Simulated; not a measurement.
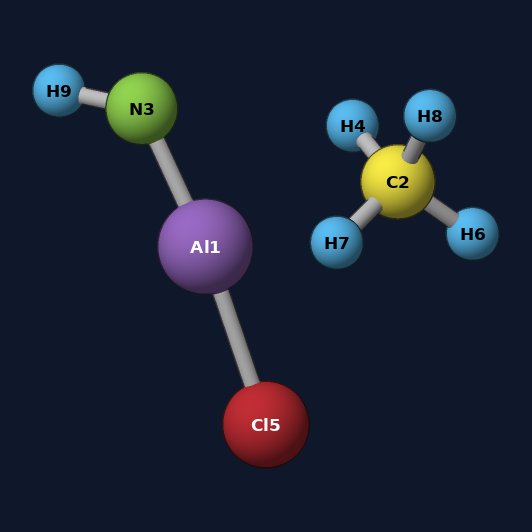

The questions are on Mulliken charges. The computed structure is the end point of a PBE0-D4/def2-TZVP optimisation. Level of theory: RKS PBE0-D4/def2-TZVP.

Which atom carries the highest charge (most positive or least negative)?

Al1 (0.41 e).

And the lowest?

N3 (−0.62 e).

Give the Mulliken charges atom by atom.

```
atom  value (e)
 Al1       0.41
  C2      −0.53
  N3      −0.62
  H4       0.21
 Cl5      −0.18
  H6       0.16
  H7       0.16
  H8       0.17
  H9       0.21
```

Mulliken values depend strongly on the basis set and can even reverse the polarity of a bond.

Cost: the PBE0-D4/def2-TZVP run behind this (9 atoms in its input) took 73 s on 4 threads of Arm Neoverse V2. The host was shared, and the program was a development build.
